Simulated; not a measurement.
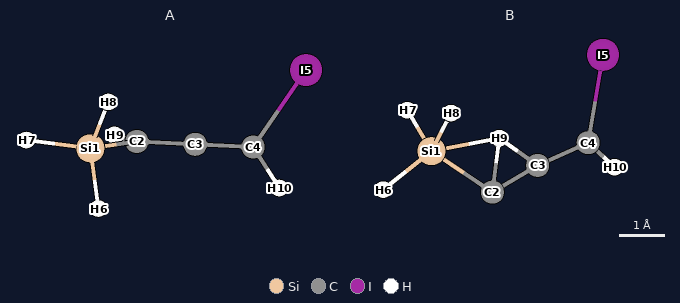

Two geometries of C$_{3}$H$_{5}$ISi, drawn at one scale. One is the start of a relaxation, the other its converged end. The picture is a ball-and-stick view, seen at a tilt.

All numbers below come from RKS PBE-D4/def2-SVP. Set-up: no spin polarisation; force threshold 0.02 eV/Å; at most 50 steps.

**Which of the two is the end point?**

Structure A is the relaxed one. The run was meant to prepare an end point of a later path (hydrogen shift) calculation, from a guessed geometry; whether the relaxed structure still is that end point isn't judged here. Over 19 accepted moves (21 points after the start) the energy falls by 106.5 kcal/mol. Largest force component: 7 eV/Å at the start, 0.015 eV/Å at the end. The line search rejected the trial steps at points 14, 17 of the run, counted from 0. The forces were under the threshold at step 18 (counted from 0), but the run went on from there. The largest move after the best rigid fit is that of H9, 1.84 Å. Largest moves by element: H 1.84 Å, C 1.46 Å, I 1.06 Å, Si 0.16 Å. Among the contacts that change: C3–H9 1.090 → 2.093 Å, Si1–H9 1.777 → 2.618 Å, C2–H9 1.256 → 1.108 Å, Si1–C2 1.759 → 1.893 Å. Bonds break: C3–H9 (1.09 → 2.09 Å). Among the angles between lasting bonds that change: C3–C2–H9 50.6° → 118.8°, Si1–C2–H9 70.0° → 119.1°, I5–C4–H10 123.1° → 113.4°.

The PBE-D4/def2-SVP relaxation behind this (10 atoms in its input) needed 17 s (wall time) on 2 threads of AMD EPYC 9R45 (Zen 5), with a peak memory of 0.17 GiB. Launch command: `dft run input.yaml --threads 2 --pin off --max-ram 3072MiB --backend cpu --events-out ev --progress --plain --runs-dir out`. The host was shared with other jobs. The program was a development build.
